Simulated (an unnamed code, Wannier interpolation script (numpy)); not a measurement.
## 2H NbTe2 monolayer: intrinsic spin Hall effect

Wanted: a Wannier model of 2H NbTe2 monolayer with spin–orbit coupling and its spin Hall conductivity.

Main program and level: unnamed code; PBE, plane waves, spinors with spin–orbit coupling; Wannier interpolation.

### Step 1. Starting point

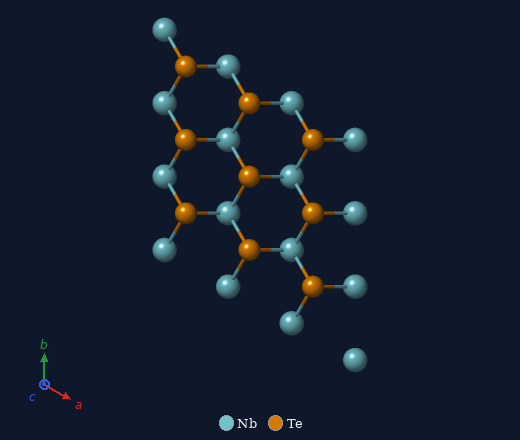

Start, viewed from above; niobium teal, tellurium orange. 3×3×1 cells are drawn. Bonds to atoms that aren't drawn are left out. Some periodic images of atoms are drawn too.

The cell holds 3 atoms: 1 Nb and 2 Te. Its edges and angles: a = 3.847 Å, b = 3.847 Å, c = 16.910 Å, α = 90.0°, β = 90.0°, γ = 120.0°. own sheet built from covalent radii, 13 A of vacuum; start for a relaxation. Vacuum lies along c.

 

### Step 2. Coarse relaxation

The built sheet is only a guess, so atoms and in-plane cell are relaxed first, cheaply: no spin–orbit coupling and a coarse mesh. The height of the cell is held.

Contents of input.yaml:

```yaml
crystal:
  lattice:
    - [3.84748, 0.0, 0.0]
    - [-1.92374, 3.332015, 0.0]
    - [0.0, 0.0, 16.91]
  atoms:
    - { symbol: Nb, position: [0.0, 0.0, 0.5] }
    - { symbol: Te, position: [0.33333333, 0.66666667, 0.615655] }
    - { symbol: Te, position: [0.33333333, 0.66666667, 0.384345] }
kpoints:
  mp_grid: { grid: [5, 5, 1] }
scf:
  occupations: { method: fermi_dirac, width: 0.05 }
  max_iter: 100
hamiltonian:
  xc: pbe
relax:
  adjacent_minimum: "off"
  f_tol: 0.05
  max_steps: 40
  cell: { fix: [c, alpha, beta] }
```

The run is started by

```console
$ dft run input.yaml --threads 4 --pin off --max-ram 10240MiB --backend cpu --events-out ev --progress --plain --runs-dir out
```

Numbers of over 12 decimals in the logs are rounded to 6 here.

The program printed:

```text
Engine: dft, aarch64-unknown-linux-gnu
Pseudopotentials: kind: paw
Pseudopotential: Nb, paw, valence charge 13, recommended cutoff 420 eV (normal), Nb.paw
Pseudopotential: Te, paw, valence charge 16, recommended cutoff 420 eV (normal), Te.paw
Functional definition: PBE
  parameter kappa = 0.804
  parameter beta = 0.066725
  exchange = pbe_x(kappa = kappa, mu = beta*pi^2/3)
[...]
F+E_penalty+E_count = -18513.48981731 eV   max|allowed force component| = 4.122e-2 eV/Å   (the final SCF, on the basis selected at the relaxed cell)
  cell:  # Å, volume = 199.7261 Å³
    - [3.693009, 0, 0]
    - [-1.846504, 3.198239, 0]
    - [0, 0, 16.91]
  atoms:
    - { symbol: Nb, position: [3.7007434429898756e-17, 3.289549685743081e-17, 0.5] }
    - { symbol: Te, position: [0.333333, 0.666667, 0.609179] }
    - { symbol: Te, position: [0.333333, 0.666667, 0.390821] }
[key lines of the parts left out:]
SCF converged after 7 iterations
Free energy (F): -18513.489817 eV
Fermi energy:    1.512804 eV
P = ⅓ Tr σ = -0.0427 GPa (-0.427 kbar)
```

Elapsed: 3.1 s, on 4 threads of Arm Neoverse V2, shared host; peak memory 0.47 GiB; 9.4 s of CPU time.

The steps of the relaxation:

```tsv
step	energy less that of the first step (eV)	largest force component (eV/Å)	pressure (GPa)	volume (Å³)
1	0.0000	1.5332	-3.60	216.78
2	-0.3223	0.4825	0.05	210.21
3	-0.3753	0.0414	-0.04	199.73
4*	-0.3743	0.0412	-0.04	199.73
```

Relaxation steps marked * repeat the geometry before them on a plane-wave basis chosen anew for their cell, so energy and pressure can jump there.

The run keeps the 12 symmetry operations that it works with, so distortions that break them were not tested.

```tsv
cell as run	before	after	change
a (Å)	3.847	3.693	-4.0 %
b (Å)	3.847	3.693	-4.0 %
```

The atoms that moved most (Å, along periodic axes as changes of fractional coordinates times the final cell, across vacuum about the mean position):

```tsv
atom	dx	dy	dz	length
Te3	0.000	0.000	0.110	0.110
Te2	0.000	0.000	-0.110	0.110
```

Final coordinates:

```xyz
3
Lattice="3.6930 0.0000 0.0000 -1.8465 3.1982 0.0000 0.0000 0.0000 16.9100" Properties=species:S:1:pos:R:3
Nb    0.0000    0.0000    8.4550
Te    0.0000    2.1322   10.3012
Te    0.0000    2.1322    6.6088
```

### Step 3. Relaxation

A finer mesh and a tighter force limit carry the relaxation on; a new start also renews the basis for the changed cell.

Contents of input.yaml:

```yaml
crystal:
  lattice:
    - [3.6930085311, 0.0, 0.0]
    - [-1.8465042656, 3.1982392043, 0.0]
    - [0.0, 0.0, 16.91]
  atoms:
    - { symbol: Nb, position: [0.0, 0.0, 0.5] }
    - { symbol: Te, position: [0.3333333333, 0.6666666667, 0.6091788165] }
    - { symbol: Te, position: [0.3333333333, 0.6666666667, 0.3908211835] }
kpoints:
  mp_grid: { grid: [8, 8, 1] }
scf:
  occupations: { method: fermi_dirac, width: 0.05 }
  max_iter: 100
hamiltonian:
  xc: pbe
relax:
  adjacent_minimum: "off"
  f_tol: 0.01
  max_steps: 60
  cell: { fix: [c, alpha, beta] }
```

The program printed:

```text
[...]
Crystal: 3 atoms, lattice volume = 199.726 Å³
Basis set: ecut = 420 eV, 3885 PW (Γ), exchange–correlation on 50×50×240 points (8 copies of the dense FFT grid, shifted against one another)
Bands: 27, of which v1, the nominal top of the filled ones, is band 23 counted from 1 (22 counted from 0)
Symmetry: 12 space group operations
[...]
k-points: 10 of 64 (time reversal used)
[...]
P = ⅓ Tr σ = -0.0168 GPa (-0.168 kbar)
--- Relaxed structure (3 steps of the walk, 2 accepted, 1 SCFs on fresh bases) ---
[...]
cell:  # Å, volume = 199.4646 Å³
    - [3.690590, 2.8848619527014727e-11, 0.0]
    - [-1.845295, 3.196144, 0.0]
    - [0.0, 0.0, 16.91]
  atoms:
    - { symbol: Nb, position: [0.0, -2.8783559898885975e-17, 0.500000] }
    - { symbol: Te, position: [0.333333, 0.666667, 0.609107] }
    - { symbol: Te, position: [0.333333, 0.666667, 0.390893] }
[key lines of the parts left out:]
SCF converged after 5 iterations
Free energy (F): -18513.491080 eV
Fermi energy:    1.549426 eV
```

The job ended after 3.7 s (4 threads; peak memory 0.46 GiB; 13 s of CPU time).

Little changed from the start: no atom moved by 0.005 Å and no cell edge by 0.1 %.

### Step 4. SCF on spinors

Without spin–orbit coupling the spin Hall conductivity of a non-magnetic crystal vanishes, so the run uses two-component states. It also sets the energy scale for the windows of the Wannier step. A path through the zone is solved too, as a test for the model.

Contents of input.yaml:

```yaml
crystal:
  lattice:
    - [3.6905896551, 0.0, 0.0]
    - [-1.8452948276, 3.1961443962, 0.0]
    - [0.0, 0.0, 16.91]
  atoms:
    - { symbol: Nb, position: [0.0, 0.0, 0.5] }
    - { symbol: Te, position: [0.3333333333, 0.6666666667, 0.6091070286] }
    - { symbol: Te, position: [0.3333333333, 0.6666666667, 0.3908929714] }
kpoints:
  mp_grid: { grid: [7, 7, 1] }
  band_path:
    path:
      - [0.0, 0.0, 0.0]
      - [0.5, 0.0, 0.0]
      - [0.3333333333, 0.3333333333, 0.0]
      - [0.0, 0.0, 0.0]
    npoints: 15
scf:
  occupations: { method: fermi_dirac, width: 0.05 }
  n_extra_bands: 13
  max_iter: 120
hamiltonian:
  xc: pbe
magnetization:
  noncollinear: true
  spin_orbit: true
output:
  write_bands: true
  eigenvalues: true
checkpoint:
  write: ck
```

The program printed:

```text
[...]
non-collinear run that drives no moment, with spin-orbit: no starting moment large enough to seed its density (crystal.atoms[].spin), no starting occupations that ask for one, no magnetisation constraint and no magnetic field, so the semilocal B_xc is pinned to zero
Crystal: 3 atoms, lattice volume = 199.465 Å³
Basis set: ecut = 420 eV, 3885 PW (Γ)
Bands: 58, of which v1, the nominal top of the filled ones, is band 45 counted from 1 (44 counted from 0)
Symmetry: 12 space group operations + 12 with time reversal
[...]
k-points: 8 of 49 (time reversal used)
Projection manifold: j_resolved (fully-relativistic pseudo-atomic orbitals)
[...]
SCF iter   1: F=—  HF=-18520.810066 eV  |F-HF|=—  |Δ(HF+E_count)|=         —  Δρ=3.24e-2  dr2=3.63e0  dr2_m=0.00e0 (ungated)  ethr=3.10e-3  |M|=0.00e0 ∫|m|=0.00e0 μB  |m|>n=0.0e0 m-floor=0.0e0 τ_xc=0.0e0  β_m=1.00  ⟨swp⟩=6.8  Hψ=2207  notcnv=0  defer=31
[...]
spin=Noncollinear: LDOS preconditioning applied to the charge; magnetization (m_x, m_y, m_z) channels mix plain (no charge-response kernel on spin).
SCF iter   2: F=—  HF=-18520.006150 eV  |F-HF|=—  |Δ(HF+E_count)|=   8.04e-1  Δρ=1.63e-2  dr2=6.11e-1  dr2_m=0.00e0 (ungated)  ethr=3.10e-3  |M|=0.00e0 ∫|m|=0.00e0 μB  |m|>n=0.0e0 m-floor=0.0e0 τ_xc=0.0e0  β_m=0.90  ⟨swp⟩=3.2  Hψ=1020  notcnv=0  defer=40
[...]
SCF iter   8: F=-18519.940786 eV  HF=-18519.940786 eV  |F-HF|=1.44e-8  |Δ(HF+E_count)|=   8.93e-7  Δρ=5.18e-6  dr2=4.95e-8  dr2_m=0.00e0 (ungated)  ethr=2.22e-10  |M|=0.00e0 ∫|m|=0.00e0 μB  |m|>n=0.0e0 m-floor=0.0e0 τ_xc=0.0e0  ⟨swp⟩=18.5  Hψ=2329  notcnv=0
SCF 1 converged in 8 iterations: F = -18519.940786 eV  dr2 = 4.95e-8
[...]
NSCF: frozen V_eff on 46 k-points
SCF converged after 8 iterations
Magnetization: |M| = 0.0000 μB,  M = (+0.0000, +0.0000, +0.0000) μB
Absolute magnetization: 0.0000 μB (∫|m|)
  site 0: m = (+0.0000, +0.0000, +0.0000) μB, |m| = 0.0000 μB  (R = 1.16 Å)
  site 1: m = (+0.0000, +0.0000, +0.0000) μB, |m| = 0.0000 μB  (R = 1.16 Å)
  site 2: m = (+0.0000, +0.0000, +0.0000) μB, |m| = 0.0000 μB  (R = 1.16 Å)
Free energy (F): -18519.940786 eV
[...]
Internal energy: -18519.916095 eV  (E = F + TS)
E sigma→0 (E₀):  -18519.928441 eV
Entropy (-TS):   -0.024691 eV (-8.230 meV/atom)
Fermi energy:    1.585117 eV
[...]
--- Band table (eV; the first three rows and the last of 8) ---
  k-point 0: bands = [... 41 lower, 0.9101, 1.2556, 1.2556, 1.8200, 1.8200, 4.2328, 4.2328, 4.5012, ... 9 higher]
  k-point 1: bands = [... 41 lower, 0.6704, 1.0540, 1.0540, 1.7223, 1.7223, 3.8557, 3.8557, 3.9915, ... 9 higher]
  k-point 2: bands = [... 41 lower, 0.4198, 0.9530, 0.9530, 1.2768, 1.2768, 3.5333, 3.5333, 3.7820, ... 9 higher]
  k-point 7: bands = [... 41 lower, -0.7213, 0.2595, 0.2805, 1.8213, 1.9919, 3.3688, 3.3796, 4.0913, ... 9 higher]
```

It took 21 s on 4 threads; peak memory 1.1 GiB.

The column dr2 measures how far the density is from self-consistency, as an energy; F and HF (Harris–Foulkes) agree once it is small.

Numbers from this step:

| Quantity | Value |
| --- | --- |
| Fermi energy | 1.585 eV |

The run, held to time reversal, converged; its Fermi energy lies at 1.59 eV on this program's zero.

### Step 5. Topological invariants

The run restarts from the converged density, follows the filled states over planes of the zone, and reads parities where the symmetry of the state allows it.

input.yaml, the sections that differ from step 4:

```yaml
kpoints:
  mp_grid: { grid: [7, 7, 1] }
checkpoint:
  read: ck
output:
  topological_invariants: true
# crystal, scf, hamiltonian, magnetization: as in step 4
```

The program printed:

```text
[...]
Crystal: 3 atoms, lattice volume = 199.465 Å³
Basis set: ecut = 420 eV, 3885 PW (Γ)
Bands: 58, of which v1, the nominal top of the filled ones, is band 45 counted from 1 (44 counted from 0)
Symmetry: 12 space group operations + 12 with time reversal
[...]
k-points: 8 of 49 (time reversal used)
[...]
smallest gap kept 0 eV, known to 3.4e-4 eV, at k = (0.0000, 1.0000, 0.0000) in reciprocal vectors, cells: 12
  smallest direct gap kept (no minimum is searched for): 0 eV, known to 3.4e-4 eV, at k = (0.0000, 0.0000, 0.0000) in reciprocal vectors
  plane       ν
  k3 = 0      –   in a cell that reaches it, or an image of one, bands 45 and 46 touch: smallest gap kept 0 eV, known to 3.4e-4 eV, at k = (0.0000, 0.0000, 0.0000) in reciprocal vectors
[key lines of the parts left out:]
Converged-ψ floor refinement (derivative, response, wavefunction or occupation consumer): ⟨swp⟩=8.5  Hψ=3515  notcnv=0
SCF converged after 3 iterations
Magnetization: |M| = 0.0000 μB,  M = (+0.0000, +0.0000, +0.0000) μB
Free energy (F): -18519.940786 eV
Fermi energy:    1.585093 eV
```

Run time: 34 s. Hardware: 4 threads; peak memory 1.3 GiB; 2.1 min of CPU time.

Planes of the zone:

```tsv
normal	place	result
b3	centre	bands touch or are unresolved
```

With an odd number of electrons, Kramers partners tie the last filled band to the next, so the system conducts and no index is defined.

[end of part 1 of 2]

[Logs and program files are shortened in this print: banners, set-up blocks, solver, clock and traceback lines can be left out without a mark of their own.]

[Logs are printed without paths, hosts, clocks, repeated set-up lines and the standing remarks that a program may print on its own settings, such as how far it seeks lower states.]

[Hosts, paths, dates, database ids (printed as entryN), source tags and the programs' standing remarks are cut or masked in the printed files.]

[Where a cell is said to come from a database of computed structures, the database is the Materials Project.]

[Lattice constants of own cells that a recipe calls measured were typed without a cited source.]
